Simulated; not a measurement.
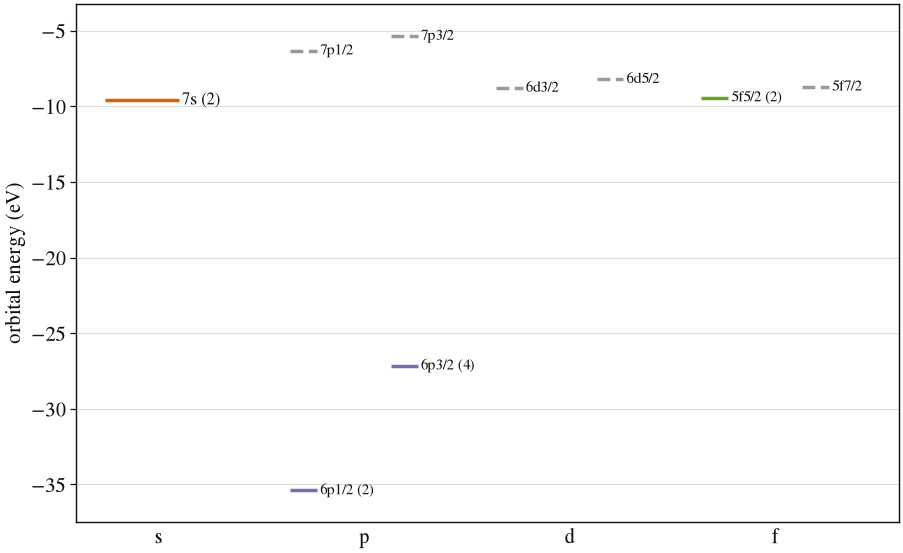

*The outer levels are drawn by angular momentum (occupations in brackets, the lower j at the left of each column, empty levels dashed).*

The highest occupied level is 5f5/2 at −9.43 eV. From the top down the occupied levels run 5f5/2 (−9.43 eV), 7s (−9.60 eV), 6p3/2 (−27.2 eV), 6p1/2 (−35.4 eV). The lowest empty level drawn is 6d3/2 at −8.79 eV. Spin-orbit splittings: 7p 0.964 eV, 6d 0.579 eV, 5f 0.713 eV, 6p 8.25 eV.

**Atomic calculation for Pa⁺**

The protactinium ion Pa⁺ in the configuration [Rn] 5f2 7s2 (5f5/2: 2). The nucleus has an rms radius of 5.899 fm. Computed at this level: Dirac Kohn-Sham, BLYP, spin-unpolarised, spherical densities, finite nucleus (the in-house radial solver).

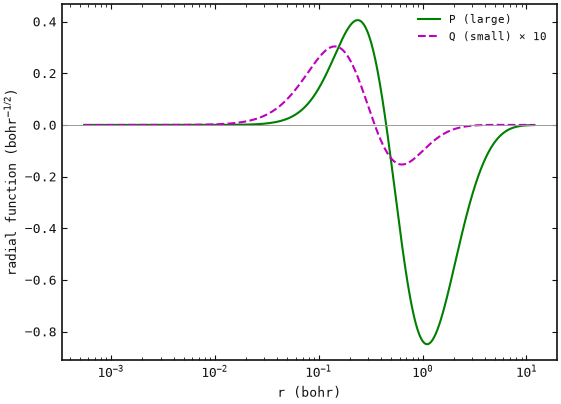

*The large and small radial components of the 5f5/2 spinor.*

The spinor has κ = 3: the large component has l = 3 and 1 radial node (r = 0.447 bohr), the small one has l = 2. The small component carries 0.026 % of the norm; ⟨r⟩ = 1.55 bohr and the eigenvalue is −9.43 eV.

These pictures come from the run below.

Input file:
```
Z 91
configuration [Rn] 5f2 7s2 6d0 7p0
relativity Dirac
functional b88,lyp
spin unpolarised
j_filling energy
nucleus finite rms 5.899 fm
c 137.035999084
```

Energies in input and log are in hartree, lengths in bohr (the nuclear radius in fm).

Launched within a batch (the task file carries these settings):
```bash
python <driver script> task.json out
```

Log:
```
1s1/2   1   2.0000       -4139.30883804
2s1/2   1   2.0000        -770.12727432
2p1/2   1   2.0000        -743.15012162
2p3/2   1   4.0000        -609.90727953
3s1/2   1   2.0000        -193.82317890
3p1/2   1   2.0000        -181.38415173
3p3/2   1   4.0000        -150.77758913
3d3/2   1   4.0000        -130.69815380
3d5/2   1   6.0000        -124.44974772
4s1/2   1   2.0000         -49.17245868
4p1/2   1   2.0000         -43.55423106
4p3/2   1   4.0000         -35.62009143
4d3/2   1   4.0000         -26.56727245
4d5/2   1   6.0000         -25.10328387
4f5/2   1   6.0000         -13.21614001
4f7/2   1   8.0000         -12.83880636
5s1/2   1   2.0000         -11.00821932
5p1/2   1   2.0000          -8.84298886
5p3/2   1   4.0000          -6.99520509
5d3/2   1   4.0000          -3.81438100
5d5/2   1   6.0000          -3.54220058
5f5/2   1   2.0000          -0.34638149
5f7/2   1   0.0000          -0.32017798
6s1/2   1   2.0000          -1.92171676
6p1/2   1   2.0000          -1.30089127
6p3/2   1   4.0000          -0.99780475
7s1/2   1   2.0000          -0.35292691
6d3/2   1   0.0000          -0.32312756
6d5/2   1   0.0000          -0.30184563
7p1/2   1   0.0000          -0.23245559
7p3/2   1   0.0000          -0.19702397
Etot -27286.68864973507
Ekin 33176.9786579455
Encl -70173.6615626459
Eh 10179.937450009984
Exc -469.94319504466205
err 1.401141077814653e-08
it 14
```

Orbitals:

| orbital | occupation | energy (eV) | ⟨r⟩ (bohr) | outer maximum (bohr) |
| --- | --- | --- | --- | --- |
| 1s | 2 | −112636.3 | 0.01388 | 0.00829 |
| 2s | 2 | −20956.2 | 0.05751 | 0.0494 |
| 2p1/2 | 2 | −20222.1 | 0.04660 | 0.0353 |
| 2p3/2 | 4 | −16596.4 | 0.05669 | 0.0441 |
| 3s | 2 | −5274.2 | 0.1497 | 0.139 |
| 3p1/2 | 2 | −4935.7 | 0.1406 | 0.129 |
| 3p3/2 | 4 | −4102.9 | 0.1588 | 0.146 |
| 3d3/2 | 4 | −3556.5 | 0.1370 | 0.113 |
| 3d5/2 | 6 | −3386.5 | 0.1424 | 0.117 |
| 4s | 2 | −1338.1 | 0.3258 | 0.310 |
| 4p1/2 | 2 | −1185.2 | 0.3242 | 0.306 |
| 4p3/2 | 4 | −969.272 | 0.3605 | 0.340 |
| 4d3/2 | 4 | −722.932 | 0.3579 | 0.328 |
| 4d5/2 | 6 | −683.095 | 0.3689 | 0.338 |
| 4f5/2 | 6 | −359.629 | 0.3597 | 0.289 |
| 4f7/2 | 8 | −349.362 | 0.3652 | 0.293 |
| 5s | 2 | −299.549 | 0.6830 | 0.647 |
| 5p1/2 | 2 | −240.630 | 0.7116 | 0.667 |
| 5p3/2 | 4 | −190.349 | 0.7911 | 0.739 |
| 5d3/2 | 4 | −103.795 | 0.8919 | 0.803 |
| 5d5/2 | 6 | −96.388 | 0.9205 | 0.827 |
| 6s | 2 | −52.293 | 1.511 | 1.39 |
| 6p1/2 | 2 | −35.399 | 1.691 | 1.52 |
| 6p3/2 | 4 | −27.152 | 1.923 | 1.71 |
| 7s | 2 | −9.604 | 3.773 | 3.37 |
| 5f5/2 | 2 | −9.426 | 1.545 | 1.11 |
| 6d3/2 | 0 | −8.793 | 2.885 | 2.34 |
| 5f7/2 | 0 | −8.712 | 1.595 | 1.13 |
| 6d5/2 | 0 | −8.214 | 3.015 | 2.44 |
| 7p1/2 | 0 | −6.325 | 4.578 | 4.04 |
| 7p3/2 | 0 | −5.361 | 5.138 | 4.58 |

Slater integrals of the outer shells (hartree):

| integral | value |
| --- | --- |
| F0(5f5/2,5f5/2) | 0.5955 |
| F2(5f5/2,5f5/2) | 0.2883 |
| F4(5f5/2,5f5/2) | 0.1852 |
| F6(5f5/2,5f5/2) | 0.1348 |
| F0(5f5/2,7s1/2) | 0.2962 |
| G3(5f5/2,7s1/2) | 0.0252 |
| F0(5f5/2,6p3/2) | 0.5100 |
| F2(5f5/2,6p3/2) | 0.2347 |

Key numbers:

- outcome: converged
- total energy: −27286.6886 hartree
- kinetic energy: 33176.9787 hartree
- electron–nucleus energy: −70173.6616 hartree
- Hartree energy: 10179.9375 hartree
- exchange–correlation energy: −469.943195 hartree
- radius at density 0.001 e/bohr³: 5.04 bohr
- SCF iterations: 14
- hardware: 1 thread of Arm Neoverse V2, 95 GiB of memory available, shared host

Notes:

The nucleus was changed on purpose (rms radius × 1.035), so it needn't be that of the element.

The run behind this took 0.19 s of wall time on one thread of Arm Neoverse V2. The machine was shared, so the time is rough.
